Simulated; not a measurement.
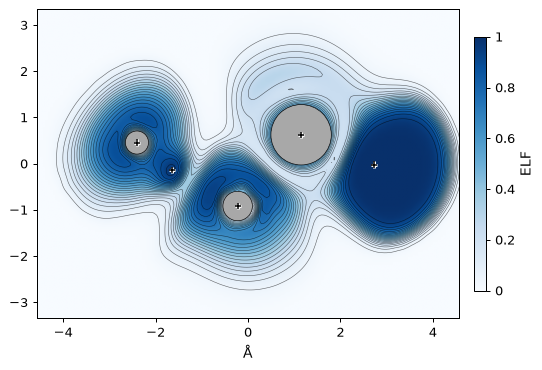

The electron localisation function on a plane through atoms (crosses mark nuclei in the plane; grey discs cover the cores).

All numbers below come from an electronic-structure code, RKS PBE0-D4/def2-TZVPP.

Candidates:
A. H₅NSn···HF
B. H₃LiOSi
C. CH₄BNSi

Q: Which candidate gave the map?

A: Candidate A: H₅NSn···HF on the plane of atoms N2, Sn1 and H4, which holds Sn, N, H and F. N2···H6 (1.61 Å): the ELF peaks at about 0.95 between the atoms; a closed-shell contact with the geometry of a hydrogen bond. Sn–N (2.06 Å): the ELF peaks at about 0.90 in the valence shell of N, 0.6 Å from its nucleus, and drops to about 0.15 between the two atoms.

Cost: 3 timed runs behind this (PBE0-D4/def2-TZVPP; inputs of 6 to 9 atoms) needed 0.55 to 4.1 s of wall time each, on 2 to 4 threads of various AMD EPYC and Intel Xeon processors. The hosts were shared, and the program was a development build.
